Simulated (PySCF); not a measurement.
# Run report: ReF$_{3}$, frequency calculation

The run: frequency calculation of ReF$_{3}$. Method and program: UKS-based PBE0, Re def2-TZVP with ECP60, F def2-TZVP; non-relativistic Hamiltonian with a scalar-relativistic core potential; density fitting (PySCF 2.14.0).

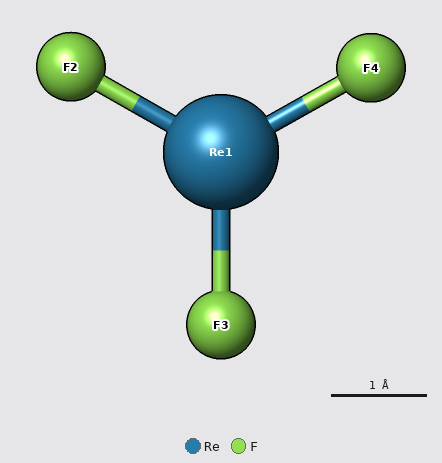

Fig. 1: The structure (ball-and-stick view, seen on its broad side; atoms are numbered from 1 in the order of the input). Sticks mark near contacts.

**Key numbers**

- outcome: converged
- total energy: −377.693801 hartree
- ⟨S²⟩: 1.058
- HOMO: −6.84 eV
- LUMO: −3.05 eV
- zero-point energy: 0.005993 hartree
- dipole moment: 0.08 D
- wavenumbers, lowest and highest: 124 and 735 cm⁻¹
- hardware: 4 threads of Arm Neoverse V1, 24 GiB of memory available, shared host
- wall time: 2.7 min (CPU time 9.2 min)
- peak memory: 1.8 GiB

Checks after the run noted: the SCF density has lower symmetry than the nuclear frame; spin contamination. ⟨S²⟩ is 1.06 against 0.00 for a pure state: the solution is spin-contaminated.

**Input file**
```python
from pyscf import gto, scf, dft
mol = gto.M(atom='''
Re    -0.000000     0.000003     0.002200
F     -1.582067     0.001291     0.897407
F      0.000001    -0.002614    -1.816465
F      1.582066     0.001292     0.897410''',
    basis={'Re': 'def2-TZVP', 'F': 'def2-TZVP'},
    ecp={'Re': 'def2-TZVP'},
    charge=0, spin=0)
mf = dft.UKS(mol, xc='PBE0')
mf.grids.atom_grid = (75, 302)
aux = {'Re': 'def2-universal-JKFIT', 'F': 'def2-universal-JKFIT'}
mf = mf.density_fit(auxbasis=aux)
mf.conv_tol = 1e-09
mf.diis_space = 10
mf.max_cycle = 60
mf.verbose = 4
mf.kernel()
```

The script is an equivalent of the set-up of the self-consistent field. The run itself was carried out by a driver, which started from the orbitals of the step before it where there was one and computed the further properties.

Launched with:
```bash
OMP_NUM_THREADS=4 python axn.py task.json out
```

**The program's output**
```
init E= -377.693801470981
  alpha nocc = 21  HOMO = -0.251308309612804  LUMO = -0.11220285309469
  beta  nocc = 21  HOMO = -0.251308289571125  LUMO = -0.11220285309469
  HOMO = -0.251308289571  LUMO = -0.112202853095  gap/eV = 3.78525
cycle= 1 E= -377.693801470151  delta_E= 8.3e-10  |g|= 2.62e-05  |ddm|= 9.86e-05
  alpha nocc = 21  HOMO = -0.251308518034362  LUMO = -0.112203576529375
  beta  nocc = 21  HOMO = -0.251308618688636  LUMO = -0.112203576529375
  HOMO = -0.251308518034  LUMO = -0.112203576529  gap/eV = 3.78524
cycle= 2 E= -377.693801470234  delta_E= -8.32e-11  |g|= 3.15e-05  |ddm|= 5.48e-05
  alpha nocc = 21  HOMO = -0.2513083528619  LUMO = -0.112202943479229
  beta  nocc = 21  HOMO = -0.251308334308723  LUMO = -0.112202943479229
  HOMO = -0.251308334309  LUMO = -0.112202943479  gap/eV = 3.78525
cycle= 3 E= -377.69380147062  delta_E= -3.86e-10  |g|= 7.47e-06  |ddm|= 2.53e-05
  alpha nocc = 21  HOMO = -0.251308408564003  LUMO = -0.11220316220458
  beta  nocc = 21  HOMO = -0.251308431831968  LUMO = -0.11220316220458
  HOMO = -0.251308408564  LUMO = -0.112203162205  gap/eV = 3.78525
cycle= 4 E= -377.693801470656  delta_E= -3.58e-11  |g|= 3.31e-06  |ddm|= 8.06e-06
  alpha nocc = 21  HOMO = -0.251308349278489  LUMO = -0.11220298070981
  beta  nocc = 21  HOMO = -0.251308338917486  LUMO = -0.11220298070981
  HOMO = -0.251308338917  LUMO = -0.11220298071  gap/eV = 3.78525
Extra cycle  E= -377.693801470685  delta_E= -2.94e-11  |g|= 4.91e-06  |ddm|= 1.18e-05
converged SCF energy = -377.693801470685  <S^2> = 1.0575338  2S+1 = 2.2869488
```

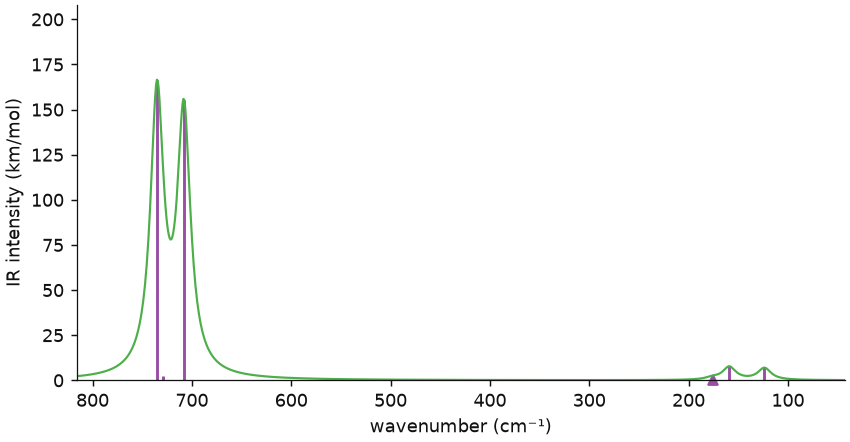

Fig. 2: Harmonic infrared spectrum, unscaled: sticks (degenerate modes added up, dark ones marked on the axis) with a Lorentzian envelope of 16 cm⁻¹ full width, scaled to the tallest stick. 6 modes from 124 to 735 cm⁻¹, none imaginary. The strongest line is at 735 cm⁻¹ (167 km/mol). All modes, in cm⁻¹ (km/mol): 124 (7.1), 159 (7.8), 176 (1.2), 708 (155), 729 (2.3), 735 (167).

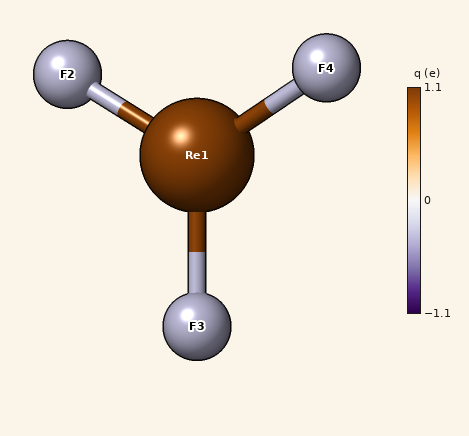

Fig. 3: Mulliken charges, as the colour of each atom (ball-and-stick view, seen at a tilt; atoms are numbered from 1 in the order of the input). By element: Re +1.03 and F −0.34 e.
